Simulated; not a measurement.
Po⁷⁶⁺ (Z = 84, 8 electrons) in the configuration [He] 2s2 2p4 (high spin). Theory: scalar-relativistic Kohn-Sham, PBE, spin-polarised, spherical densities, point nucleus (computed with the in-house radial solver).

```
Z 84
configuration [He] 2s2 2p4 3s0 3p0
relativity scalar-relativistic
functional pbe,pbe
spin polarised
nucleus point
c 137.035999084
```

Wanted: the radial probability densities P² of 2s up, 2p up and 1s up.

1s up: outer maximum at 0.00946 bohr, ⟨r⟩ = 0.0155 bohr, 0 nodes, eigenvalue −101.6 keV; 2p up: outer maximum at 0.0453 bohr, ⟨r⟩ = 0.0579 bohr, 0 nodes, eigenvalue −22.03 keV; 2s up: outer maximum at 0.0545 bohr, ⟨r⟩ = 0.0639 bohr, 1 node, eigenvalue −24.42 keV.

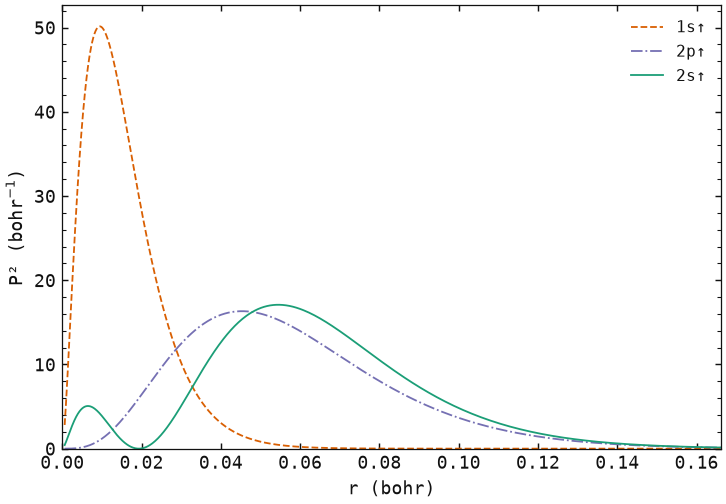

The run behind this took 0.08 s of wall time on one thread (processor not recorded).
